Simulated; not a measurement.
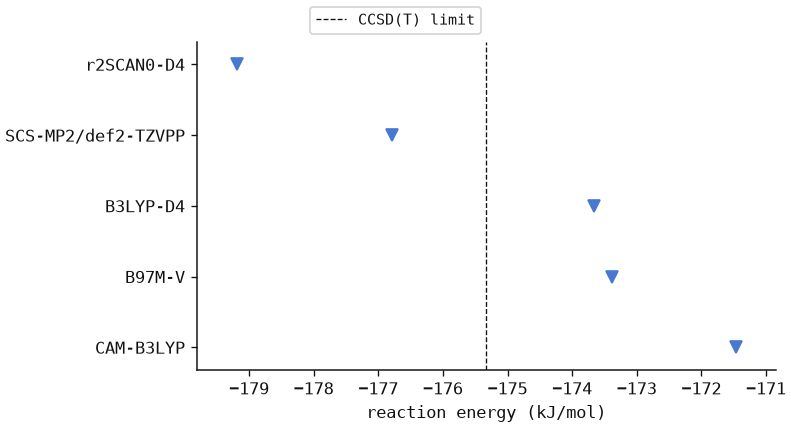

Electronic reaction energy of C₂H₆AlF ([CH3][AlH][CH2]F) + HBr (Br) → CH₃AlBrF (F[CH2][AlH][Br]) + CH₄ (C) (SMILES in brackets) at several levels (functionals in def2-TZVPP unless a basis is named), isolated molecules at PBE0-D4 triple-zeta geometries, minima by their frequencies, no zero-point or thermal terms. The line is frozen-core CCSD(T) at the basis limit (MP2 extrapolated from triple and quadruple zeta, plus CCSD(T) less MP2 in a smaller set). No dispersion term is added to CAM-B3LYP. The distance of SCS-MP2/def2-TZVPP to the limit includes basis error.

**What do zero-point energy and temperature add?**

Zero-point change 12.8 kJ/mol; at 298.15 K and 1 bar the CCSD(T) limit plus thermal terms gives an enthalpy of reaction of −163.9 and a free energy of −158.4 kJ/mol (harmonic PBE0-D4 modes, ideal gas).

**What range do the values span, the line included?**

From −179.2 kJ/mol (r2SCAN0-D4) to −171.5 kJ/mol (CAM-B3LYP).

Note: no scalar relativity up to krypton; outer-core shells are correlated without core-valence functions, which makes the correlated values less sure; one conformer of each flexible molecule.
